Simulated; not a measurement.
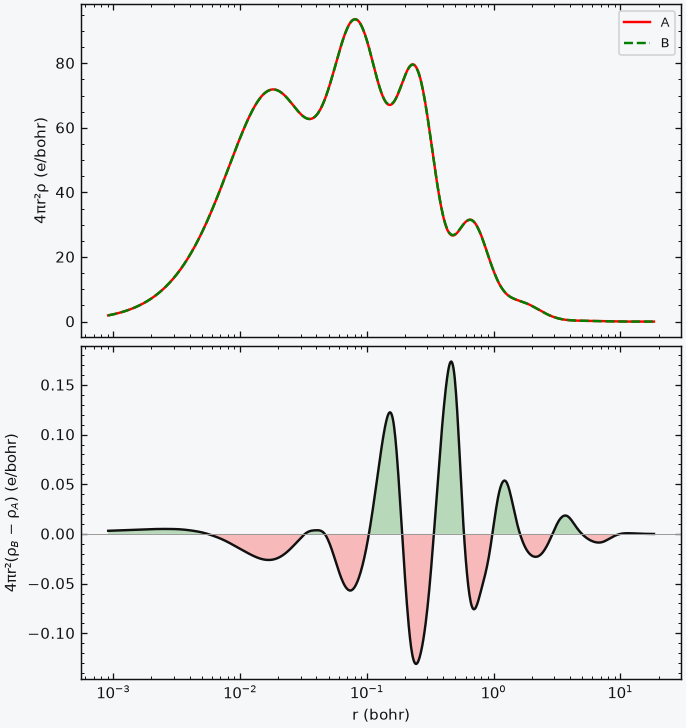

The neutral caesium atom in [Xe] 6s1 (high spin) was computed by two methods: PBE; r2SCAN. Both runs are scalar-relativistic, spin-polarised and spherical. Computed with the in-house radial solver.

The plot shows both radial densities and the radial density of run B less that of run A; on the logarithmic r axis, areas aren't charges.

A is r2SCAN and B is PBE.

Question: Where does the charge move between the methods?

Answer: B holds 0.077 electrons more than A where the difference is positive (most at r = 0.46 bohr) and as many fewer where it is negative (most at r = 0.24 bohr), out of 55 electrons.

Timing: of two timed runs behind this, the shorter took 0.35 s of wall time and the longer 0.36 s, on one thread (processor not recorded).
